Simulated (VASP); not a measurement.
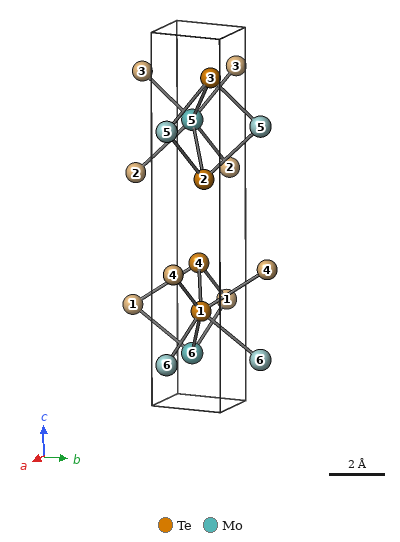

*The structure as given in the input (ball-and-stick view of the reduced cell, seen slightly off an axis; neighbours outside the cell are drawn fainter; atoms are numbered from 1 in the order of the input). An atom can appear more than once, as a periodic image.*

Near neighbours in the periodic cell (some may lie outside the picture): Te has 3 Mo at 2.56 to 2.80 Å and 3 Te at 2.27 to 2.92 Å; Te has 3 Mo at 2.54 to 2.88 Å; Te has 3 Te at 2.27 to 2.92 Å; Mo has 6 Te at 2.54 to 2.88 Å; Mo has 3 Te at 2.56 to 2.80 Å.

# Molecular dynamics of MoTe₂ (part 1 of 5)

MoTe₂ (defect cell, 6 atoms in the cell), computed with Kohn-Sham DFT of a periodic cell, PBE, VASP PAW PBE potentials, recommended, no spin polarisation (VASP 6.6.1).

**INCAR**
```
PREC = Accurate
ENCUT = 520
EDIFF = 1E-5
ISMEAR = -1
SIGMA = 0.05
LREAL = False
LASPH = True
NELM = 100
ALGO = Normal
ISIF = 2
LWAVE = False
LCHARG = True
GGA = PE
NBANDS = 35
IBRION = 0
NSW = 40
POTIM = 1.0
TEBEG = 2000.0
TEEND = 2000.0
ISYM = 0
NELMIN = 4
RANDOM_SEED = 743833 0 0
MDALGO = 1
ANDERSEN_PROB = 0.0
```

**KPOINTS**
```
regular mesh
0
Gamma
  5 5 1
```

**POSCAR**
```
Te2Mo
1.0
    1.7557540000      2.9475570000     -0.0120150000
   -1.7780310000      2.9604190000     -0.0407570000
    0.1140520000     -0.1209020000     13.7188330000
Te Mo
4 2
Direct
    0.2886060000      0.3862940000      0.2551480000
    0.3015650000      0.3448900000      0.6086970000
    0.3651740000      0.2694180000      0.8801070000
    0.7354010000      0.5848840000      0.3666000000
    0.7010750000      0.6652690000      0.7497720000
    0.6844980000      0.6670720000      0.1250200000
```

Machine: 1 thread of Intel Xeon (Granite Rapids), 128 GiB of memory available, shared host.

Launch command:
```bash
cat potpaw_PBE.64/Te/POTCAR potpaw_PBE.64/Mo_sv/POTCAR > POTCAR
mpirun -np 1 vasp_std > vasp.out
```

**OSZICAR**
```
N       E                     dE             d eps       ncg     rms          rms(c)
DAV:   1     0.413476237050E+03    0.41348E+03   -0.27189E+04  1022   0.134E+03
DAV:   2    -0.427564924688E+01   -0.41775E+03   -0.40544E+03  1083   0.327E+02
DAV:   3    -0.269129728627E+02   -0.22637E+02   -0.21958E+02  1145   0.656E+01
DAV:   4    -0.275380513127E+02   -0.62508E+00   -0.62008E+00  1092   0.105E+01
DAV:   5    -0.275527899079E+02   -0.14739E-01   -0.14727E-01  1151   0.173E+00    0.265E+01
DAV:   6    -0.265808305658E+02    0.97196E+00   -0.31459E+00   991   0.942E+00    0.143E+01
DAV:   7    -0.278653958442E+02   -0.12846E+01   -0.57030E+00  1001   0.101E+01    0.112E+01
DAV:   8    -0.265382910503E+02    0.13271E+01   -0.19255E+01  1109   0.982E+00    0.539E+00
DAV:   9    -0.264376454978E+02    0.10065E+00   -0.13692E+00  1033   0.423E+00    0.240E+00
DAV:  10    -0.263757200280E+02    0.61925E-01   -0.63128E-01  1076   0.263E+00    0.125E+00
DAV:  11    -0.263491751842E+02    0.26545E-01   -0.96691E-02  1067   0.104E+00    0.633E-01
DAV:  12    -0.263465241824E+02    0.26510E-02   -0.72220E-03  1070   0.331E-01    0.437E-01
DAV:  13    -0.263448637601E+02    0.16604E-02   -0.34324E-03  1102   0.214E-01    0.258E-01
DAV:  14    -0.263444549662E+02    0.40879E-03   -0.40210E-03  1088   0.218E-01    0.908E-02
DAV:  15    -0.263444454861E+02    0.94801E-05   -0.45364E-04   859   0.786E-02    0.933E-02
DAV:  16    -0.263444465028E+02   -0.10167E-05   -0.12172E-05   663   0.159E-02
      1 T=  2098. E= -.24988451E+02 F= -.26344447E+02 E0= -.26321477E+02  EK= 0.13560E+01 SP= 0.00E+00 SK= 0.00E+00
       N       E                     dE             d eps       ncg     rms          rms(c)
DAV:   1    -0.264893086117E+02   -0.14486E+00   -0.33467E-01   922   0.399E+00    0.309E-01
DAV:   2    -0.264907254261E+02   -0.14168E-02   -0.15056E-02  1030   0.721E-01    0.136E-01
DAV:   3    -0.264907340365E+02   -0.86103E-05   -0.38155E-04  1157   0.946E-02    0.104E-01
DAV:   4    -0.264907649677E+02   -0.30931E-04   -0.65661E-04  1068   0.915E-02    0.618E-02
DAV:   5    -0.264907217036E+02    0.43264E-04   -0.45170E-04  1057   0.700E-02    0.284E-02
DAV:   6    -0.264907058756E+02    0.15828E-04   -0.86808E-05   860   0.337E-02    0.118E-02
DAV:   7    -0.264907053406E+02    0.53495E-06   -0.53189E-06   497   0.109E-02
      2 T=  2324. E= -.24988580E+02 F= -.26490705E+02 E0= -.26468080E+02  EK= 0.15021E+01 SP= 0.00E+00 SK= 0.00E+00
       N       E                     dE             d eps       ncg     rms          rms(c)
DAV:   1    -0.266593958040E+02   -0.16869E+00   -0.41998E-03  1117   0.218E+00    0.820E-02
DAV:   2    -0.266594918004E+02   -0.95996E-04   -0.11148E-03   940   0.157E-01    0.552E-02
DAV:   3    -0.266594925160E+02   -0.71558E-06   -0.10511E-04   947   0.431E-02    0.477E-02
DAV:   4    -0.266594876333E+02    0.48826E-05   -0.10603E-04   782   0.333E-02    0.219E-02
DAV:   5    -0.266594828776E+02    0.47557E-05   -0.31762E-05   648   0.205E-02
      3 T=  2585. E= -.24988722E+02 F= -.26659483E+02 E0= -.26637233E+02  EK= 0.16708E+01 SP= 0.00E+00 SK= 0.00E+00
       N       E                     dE             d eps       ncg     rms          rms(c)
DAV:   1    -0.268479368029E+02   -0.18845E+00   -0.39176E-03   522   0.223E+00    0.462E-02
DAV:   2    -0.268479391020E+02   -0.22991E-05   -0.54150E-05   927   0.316E-02    0.287E-02
DAV:   3    -0.268479419841E+02   -0.28821E-05   -0.58764E-05   796   0.291E-02    0.214E-02
DAV:   4    -0.268479366176E+02    0.53666E-05   -0.24888E-05   625   0.203E-02
      4 T=  2876. E= -.24988866E+02 F= -.26847937E+02 E0= -.26826138E+02  EK= 0.18591E+01 SP= 0.00E+00 SK= 0.00E+00
       N       E                     dE             d eps       ncg     rms          rms(c)
DAV:   1    -0.270530474988E+02   -0.20511E+00   -0.47136E-03   695   0.231E+00    0.186E-02
DAV:   2    -0.270530679864E+02   -0.20488E-04   -0.21526E-04   924   0.526E-02    0.358E-02
DAV:   3    -0.270530454980E+02    0.22488E-04   -0.11277E-04   831   0.345E-02    0.925E-03
DAV:   4    -0.270530455884E+02   -0.90415E-07   -0.44660E-06   506   0.882E-03
      5 T=  3194. E= -.24989021E+02 F= -.27053046E+02 E0= -.27031760E+02  EK= 0.20640E+01 SP= 0.00E+00 SK= 0.00E+00
       N       E                     dE             d eps       ncg     rms          rms(c)
DAV:   1    -0.272716849820E+02   -0.21864E+00   -0.52029E-03   559   0.238E+00    0.299E-02
DAV:   2    -0.272717153262E+02   -0.30344E-04   -0.29807E-04   944   0.563E-02    0.359E-02
DAV:   3    -0.272716812977E+02    0.34028E-04   -0.21295E-04   857   0.458E-02    0.117E-02
DAV:   4    -0.272716803481E+02    0.94965E-06   -0.10638E-05   533   0.130E-02
      6 T=  3532. E= -.24989166E+02 F= -.27271680E+02 E0= -.27251012E+02  EK= 0.22825E+01 SP= 0.00E+00 SK= 0.00E+00
       N       E                     dE             d eps       ncg     rms          rms(c)
DAV:   1    -0.275006660101E+02   -0.22898E+00   -0.59108E-03   562   0.245E+00    0.105E-02
DAV:   2    -0.275006696326E+02   -0.36225E-05   -0.55492E-05   926   0.309E-02    0.144E-02
DAV:   3    -0.275006680171E+02    0.16155E-05   -0.13651E-05   544   0.138E-02    0.928E-03
DAV:   4    -0.275006679664E+02    0.50662E-07   -0.10700E-06   473   0.485E-03
      7 T=  3886. E= -.24989304E+02 F= -.27500668E+02 E0= -.27480750E+02  EK= 0.25114E+01 SP= 0.00E+00 SK= 0.00E+00
       N       E                     dE             d eps       ncg     rms          rms(c)
DAV:   1    -0.277368283474E+02   -0.23616E+00   -0.65266E-03   549   0.253E+00    0.187E-02
DAV:   2    -0.277368305048E+02   -0.21574E-05   -0.46253E-05   927   0.307E-02    0.140E-02
DAV:   3    -0.277368295987E+02    0.90603E-06   -0.18784E-05   545   0.175E-02    0.740E-03
DAV:   4    -0.277368293966E+02    0.20211E-06   -0.81288E-06   488   0.100E-02
      8 T=  4251. E= -.24989448E+02 F= -.27736829E+02 E0= -.27717730E+02  EK= 0.27474E+01 SP= 0.00E+00 SK= 0.00E+00
       N       E                     dE             d eps       ncg     rms          rms(c)
DAV:   1    -0.279769659242E+02   -0.24014E+00   -0.71424E-03   500   0.260E+00    0.216E-02
DAV:   2    -0.279769747016E+02   -0.87774E-05   -0.10417E-04   976   0.380E-02    0.234E-02
DAV:   3    -0.279769655992E+02    0.91024E-05   -0.53328E-05   726   0.250E-02    0.107E-02
DAV:   4    -0.279769659064E+02   -0.30721E-06   -0.33146E-06   482   0.786E-03
      9 T=  4622. E= -.24989587E+02 F= -.27976966E+02 E0= -.27958617E+02  EK= 0.29874E+01 SP= 0.00E+00 SK= 0.00E+00
       N       E                     dE             d eps       ncg     rms          rms(c)
DAV:   1    -0.282179190184E+02   -0.24095E+00   -0.76739E-03   532   0.267E+00    0.113E-02
DAV:   2    -0.282179247987E+02   -0.57803E-05   -0.96168E-05   881   0.374E-02    0.152E-02
DAV:   3    -0.282179186346E+02    0.61641E-05   -0.38768E-05   676   0.216E-02    0.603E-03
DAV:   4    -0.282179184526E+02    0.18194E-06   -0.36338E-06   509   0.819E-03
     10 T=  4995. E= -.24989712E+02 F= -.28217918E+02 E0= -.28200103E+02  EK= 0.32282E+01 SP= 0.00E+00 SK= 0.00E+00
       N       E                     dE             d eps       ncg     rms          rms(c)
DAV:   1    -0.284566670839E+02   -0.23875E+00   -0.83450E-03   512   0.274E+00    0.138E-02
DAV:   2    -0.284566693855E+02   -0.23016E-05   -0.47376E-05   807   0.285E-02    0.140E-02
DAV:   3    -0.284566674186E+02    0.19669E-05   -0.19418E-05   564   0.159E-02    0.862E-03
DAV:   4    -0.284566672948E+02    0.12375E-06   -0.27991E-06   479   0.685E-03
     11 T=  5364. E= -.24989819E+02 F= -.28456667E+02 E0= -.28439145E+02  EK= 0.34668E+01 SP= 0.00E+00 SK= 0.00E+00
       N       E                     dE             d eps       ncg     rms          rms(c)
DAV:   1    -0.286904463467E+02   -0.23378E+00   -0.87325E-03   506   0.280E+00    0.125E-02
DAV:   2    -0.286904487448E+02   -0.23980E-05   -0.40477E-05   846   0.287E-02    0.154E-02
DAV:   3    -0.286904471158E+02    0.16290E-05   -0.11504E-05   521   0.130E-02    0.102E-02
DAV:   4    -0.286904471434E+02   -0.27550E-07   -0.14033E-06   497   0.479E-03
     12 T=  5726. E= -.24989910E+02 F= -.28690447E+02 E0= -.28672987E+02  EK= 0.37005E+01 SP= 0.00E+00 SK= 0.00E+00
       N       E                     dE             d eps       ncg     rms          rms(c)
DAV:   1    -0.289167972354E+02   -0.22635E+00   -0.91951E-03   498   0.286E+00    0.167E-02
DAV:   2    -0.289167985105E+02   -0.12751E-05   -0.74188E-05   888   0.379E-02    0.159E-02
DAV:   3    -0.289167934498E+02    0.50607E-05   -0.24463E-05   668   0.212E-02    0.426E-03
DAV:   4    -0.289167935420E+02   -0.92256E-07   -0.13629E-06   470   0.526E-03
     13 T=  6076. E= -.24989971E+02 F= -.28916794E+02 E0= -.28899199E+02  EK= 0.39268E+01 SP= 0.00E+00 SK= 0.00E+00
       N       E                     dE             d eps       ncg     rms          rms(c)
DAV:   1    -0.291335946869E+02   -0.21680E+00   -0.94216E-03   475   0.291E+00    0.111E-02
DAV:   2    -0.291335958617E+02   -0.11748E-05   -0.47471E-05   863   0.317E-02    0.140E-02
DAV:   3    -0.291335931943E+02    0.26674E-05   -0.11917E-05   523   0.157E-02    0.389E-03
DAV:   4    -0.291335933739E+02   -0.17966E-06   -0.34119E-06   470   0.650E-03
     14 T=  6411. E= -.24990007E+02 F= -.29133593E+02 E0= -.29115654E+02  EK= 0.41436E+01 SP= 0.00E+00 SK= 0.00E+00
       N       E                     dE             d eps       ncg     rms          rms(c)
DAV:   1    -0.293390919572E+02   -0.20550E+00   -0.10052E-02   473   0.297E+00    0.116E-02
DAV:   2    -0.293390919737E+02   -0.16554E-07   -0.27605E-05   854   0.235E-02    0.122E-02
DAV:   3    -0.293390914699E+02    0.50379E-06   -0.34386E-06   497   0.936E-03    0.107E-02
DAV:   4    -0.293390915056E+02   -0.35650E-07   -0.45594E-07   473   0.317E-03
     15 T=  6729. E= -.24990014E+02 F= -.29339092E+02 E0= -.29320557E+02  EK= 0.43491E+01 SP= 0.00E+00 SK= 0.00E+00
       N       E                     dE             d eps       ncg     rms          rms(c)
DAV:   1    -0.295319395177E+02   -0.19285E+00   -0.10451E-02   473   0.301E+00    0.313E-02
DAV:   2    -0.295319658596E+02   -0.26342E-04   -0.27050E-04   860   0.463E-02    0.353E-02
DAV:   3    -0.295319373717E+02    0.28488E-04   -0.25231E-04   843   0.439E-02    0.162E-02
DAV:   4    -0.295319347673E+02    0.26044E-05   -0.13594E-05   509   0.129E-02
     16 T=  7028. E= -.24989981E+02 F= -.29531935E+02 E0= -.29512490E+02  EK= 0.45420E+01 SP= 0.00E+00 SK= 0.00E+00
       N       E                     dE             d eps       ncg     rms          rms(c)
DAV:   1    -0.297112349332E+02   -0.17930E+00   -0.12180E-02   473   0.306E+00    0.207E-02
DAV:   2    -0.297113039058E+02   -0.68973E-04   -0.69037E-04  1142   0.665E-02    0.696E-02
DAV:   3    -0.297112245270E+02    0.79379E-04   -0.38624E-04   867   0.522E-02    0.166E-02
DAV:   4    -0.297112249401E+02   -0.41311E-06   -0.69630E-06   522   0.116E-02
     17 T=  7305. E= -.24989911E+02 F= -.29711225E+02 E0= -.29690550E+02  EK= 0.47213E+01 SP= 0.00E+00 SK= 0.00E+00
       N       E                     dE             d eps       ncg     rms          rms(c)
DAV:   1    -0.298765550114E+02   -0.16533E+00   -0.12762E-02   473   0.310E+00    0.406E-02
DAV:   2    -0.298765597971E+02   -0.47857E-05   -0.10007E-04   931   0.342E-02    0.199E-02
DAV:   3    -0.298765636881E+02   -0.38909E-05   -0.20045E-04   837   0.367E-02    0.306E-02
DAV:   4    -0.298765529869E+02    0.10701E-04   -0.78249E-05   698   0.260E-02    0.105E-02
DAV:   5    -0.298765513410E+02    0.16459E-05   -0.74173E-06   473   0.126E-02
     18 T=  7561. E= -.24989829E+02 F= -.29876551E+02 E0= -.29854436E+02  EK= 0.48867E+01 SP= 0.00E+00 SK= 0.00E+00
       N       E                     dE             d eps       ncg     rms          rms(c)
DAV:   1    -0.300278866998E+02   -0.15133E+00   -0.14609E-02   473   0.314E+00    0.343E-02
DAV:   2    -0.300278893653E+02   -0.26655E-05   -0.79797E-05   931   0.325E-02    0.211E-02
DAV:   3    -0.300278913438E+02   -0.19785E-05   -0.14193E-04   776   0.302E-02    0.258E-02
DAV:   4    -0.300278854163E+02    0.59275E-05   -0.61285E-05   664   0.230E-02
     19 T=  7795. E= -.24989742E+02 F= -.30027885E+02 E0= -.30004359E+02  EK= 0.50381E+01 SP= 0.00E+00 SK= 0.00E+00
       N       E                     dE             d eps       ncg     rms          rms(c)
DAV:   1    -0.301653813971E+02   -0.13749E+00   -0.15865E-02   464   0.317E+00    0.142E-02
DAV:   2    -0.301653894023E+02   -0.80053E-05   -0.12938E-04   901   0.384E-02    0.239E-02
DAV:   3    -0.301653806071E+02    0.87952E-05   -0.58328E-05   621   0.203E-02    0.754E-03
DAV:   4    -0.301653806183E+02   -0.11255E-07   -0.24616E-06   467   0.702E-03
     20 T=  8008. E= -.24989653E+02 F= -.30165381E+02 E0= -.30140740E+02  EK= 0.51757E+01 SP= 0.00E+00 SK= 0.00E+00
       N       E                     dE             d eps       ncg     rms          rms(c)
DAV:   1    -0.302892100134E+02   -0.12383E+00   -0.17148E-02   491   0.320E+00    0.162E-02
DAV:   2    -0.302892109510E+02   -0.93765E-06   -0.80638E-05   873   0.338E-02    0.212E-02
DAV:   3    -0.302892072400E+02    0.37110E-05   -0.30277E-05   559   0.153E-02    0.110E-02
DAV:   4    -0.302892073783E+02   -0.13826E-06   -0.47902E-06   455   0.774E-03
     21 T=  8200. E= -.24989573E+02 F= -.30289207E+02 E0= -.30263873E+02  EK= 0.52996E+01 SP= 0.00E+00 SK= 0.00E+00
       N       E                     dE             d eps       ncg     rms          rms(c)
DAV:   1    -0.303995081996E+02   -0.11030E+00   -0.17696E-02   455   0.323E+00    0.195E-02
DAV:   2    -0.303995056255E+02    0.25741E-05   -0.39242E-05   882   0.302E-02    0.153E-02
DAV:   3    -0.303995057572E+02   -0.13170E-06   -0.30975E-05   584   0.188E-02    0.113E-02
DAV:   4    -0.303995050579E+02    0.69929E-06   -0.27165E-05   525   0.138E-02
     22 T=  8371. E= -.24989505E+02 F= -.30399505E+02 E0= -.30373899E+02  EK= 0.54100E+01 SP= 0.00E+00 SK= 0.00E+00
       N       E                     dE             d eps       ncg     rms          rms(c)
DAV:   1    -0.304964251408E+02   -0.96919E-01   -0.17185E-02   455   0.326E+00    0.149E-02
DAV:   2    -0.304964242024E+02    0.93837E-06   -0.52043E-05   727   0.350E-02    0.141E-02
DAV:   3    -0.304964226838E+02    0.15186E-05   -0.35851E-05   591   0.218E-02    0.121E-02
DAV:   4    -0.304964212972E+02    0.13866E-05   -0.13039E-05   464   0.106E-02
     23 T=  8521. E= -.24989440E+02 F= -.30496421E+02 E0= -.30470897E+02  EK= 0.55070E+01 SP= 0.00E+00 SK= 0.00E+00
       N       E                     dE             d eps       ncg     rms          rms(c)
DAV:   1    -0.305801118717E+02   -0.83689E-01   -0.16599E-02   484   0.328E+00    0.183E-02
DAV:   2    -0.305801116186E+02    0.25309E-06   -0.37620E-05   885   0.307E-02    0.966E-03
DAV:   3    -0.305801140977E+02   -0.24791E-05   -0.21553E-05   504   0.142E-02    0.132E-02
DAV:   4    -0.305801113351E+02    0.27626E-05   -0.12748E-05   458   0.104E-02
     24 T=  8650. E= -.24989390E+02 F= -.30580111E+02 E0= -.30555092E+02  EK= 0.55907E+01 SP= 0.00E+00 SK= 0.00E+00
       N       E                     dE             d eps       ncg     rms          rms(c)
DAV:   1    -0.306506907539E+02   -0.70577E-01   -0.15718E-02   455   0.331E+00    0.152E-02
DAV:   2    -0.306507031172E+02   -0.12363E-04   -0.11289E-04   818   0.366E-02    0.270E-02
DAV:   3    -0.306506882613E+02    0.14856E-04   -0.77812E-05   710   0.262E-02    0.636E-03
DAV:   4    -0.306506881121E+02    0.14913E-06   -0.30964E-06   455   0.738E-03
     25 T=  8760. E= -.24989345E+02 F= -.30650688E+02 E0= -.30626449E+02  EK= 0.56613E+01 SP= 0.00E+00 SK= 0.00E+00
       N       E                     dE             d eps       ncg     rms          rms(c)
DAV:   1    -0.307082804679E+02   -0.57592E-01   -0.15500E-02   455   0.334E+00    0.111E-02
DAV:   2    -0.307082800137E+02    0.45426E-06   -0.26489E-05   848   0.272E-02    0.835E-03
DAV:   3    -0.307082797104E+02    0.30329E-06   -0.36184E-06   464   0.967E-03    0.495E-03
DAV:   4    -0.307082798069E+02   -0.96476E-07   -0.17826E-06   458   0.575E-03
     26 T=  8849. E= -.24989297E+02 F= -.30708280E+02 E0= -.30684982E+02  EK= 0.57190E+01 SP= 0.00E+00 SK= 0.00E+00
       N       E                     dE             d eps       ncg     rms          rms(c)
DAV:   1    -0.307531568238E+02   -0.44877E-01   -0.13928E-02   455   0.337E+00    0.116E-02
DAV:   2    -0.307531617949E+02   -0.49711E-05   -0.59631E-05   798   0.338E-02    0.183E-02
DAV:   3    -0.307531550221E+02    0.67728E-05   -0.37153E-05   602   0.208E-02    0.591E-03
DAV:   4    -0.307531545927E+02    0.42939E-06   -0.38200E-06   458   0.849E-03
     27 T=  8918. E= -.24989237E+02 F= -.30753155E+02 E0= -.30730918E+02  EK= 0.57639E+01 SP= 0.00E+00 SK= 0.00E+00
       N       E                     dE             d eps       ncg     rms          rms(c)
DAV:   1    -0.307858007332E+02   -0.32646E-01   -0.11434E-02   455   0.341E+00    0.139E-02
DAV:   2    -0.307858119289E+02   -0.11196E-04   -0.10289E-04   952   0.409E-02    0.258E-02
DAV:   3    -0.307857980401E+02    0.13889E-04   -0.63967E-05   677   0.270E-02    0.703E-03
DAV:   4    -0.307857978596E+02    0.18053E-06   -0.41673E-06   473   0.956E-03
     28 T=  8969. E= -.24989159E+02 F= -.30785798E+02 E0= -.30764662E+02  EK= 0.57966E+01 SP= 0.00E+00 SK= 0.00E+00
       N       E                     dE             d eps       ncg     rms          rms(c)
DAV:   1    -0.308069190515E+02   -0.21121E-01   -0.97908E-03   464   0.344E+00    0.111E-02
DAV:   2    -0.308069216826E+02   -0.26311E-05   -0.46333E-05   874   0.323E-02    0.126E-02
DAV:   3    -0.308069187782E+02    0.29044E-05   -0.24355E-05   580   0.171E-02    0.671E-03
DAV:   4    -0.308069182486E+02    0.52960E-06   -0.31148E-06   467   0.777E-03
     29 T=  9002. E= -.24989072E+02 F= -.30806918E+02 E0= -.30786755E+02  EK= 0.58178E+01 SP= 0.00E+00 SK= 0.00E+00
       N       E                     dE             d eps       ncg     rms          rms(c)
DAV:   1    -0.308174254845E+02   -0.10507E-01   -0.88194E-03   458   0.348E+00    0.149E-02
DAV:   2    -0.308174398491E+02   -0.14365E-04   -0.12816E-04   990   0.446E-02    0.269E-02
DAV:   3    -0.308174231408E+02    0.16708E-04   -0.73604E-05   696   0.289E-02    0.723E-03
DAV:   4    -0.308174230487E+02    0.92125E-07   -0.34208E-06   479   0.841E-03
```

Timing: the PBE dynamics run behind this (6 atoms in its input) took 7.8 min (wall time) on one MPI rank of Intel Xeon 6975P-C (Granite Rapids). The machine was shared with other jobs.
